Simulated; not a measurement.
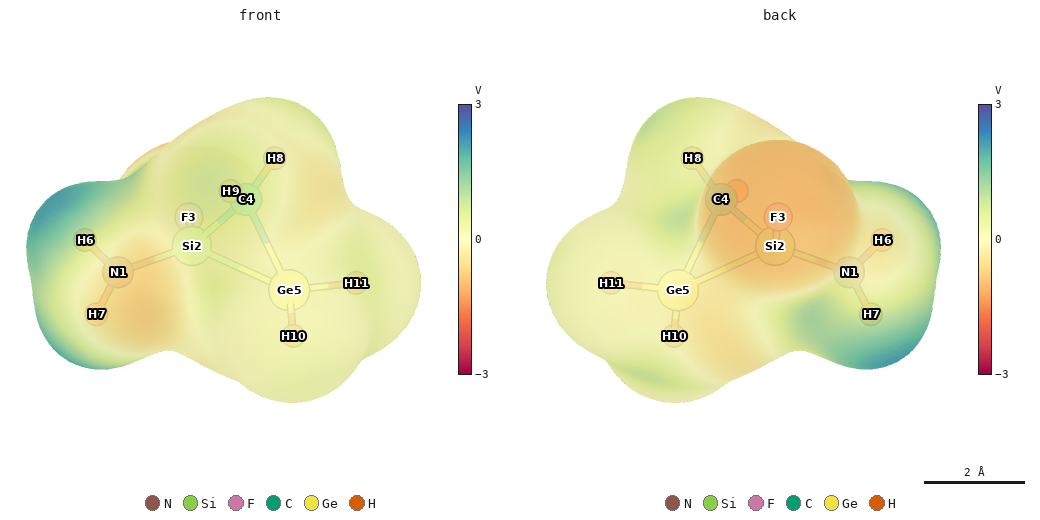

CH6FGeNSi (SMILES N[Si]1(F)[CH2][GeH2]1). The molecular electrostatic potential painted on the density surface at 0.002 e/bohr³, seen from the front and from behind; red is negative and blue positive.

Geometry: PBE0-D4/def2-TZVP.

Level of theory: RKS PBE0-D4/def2-TZVPP.

```xyz
11

N     0.6182    1.7947    0.6553
Si    0.7196    0.1291    0.3749
F     1.9936   -0.5833    1.0311
C    -0.8448   -0.8272    0.4911
Ge   -0.2320   -0.7985   -1.4765
H     0.2526    2.1565    1.5219
H     1.2344    2.4477    0.2010
H    -0.8126   -1.8265    0.9202
H    -1.7815   -0.3187    0.7052
H    -1.1767   -0.0301   -2.4052
H     0.0946   -2.2008   -1.9982
```

> Where is the surface potential most negative and most positive?

The most negative region (about −1.0 V) lies over F3, the most positive (about +2.1 V) over H6 and H7.

Run time: the PBE0-D4/def2-TZVPP single point behind this (11 atoms in its input) took 4.6 s of wall time on 4 threads of Arm Neoverse V1. The host was shared, and the program was a development build.
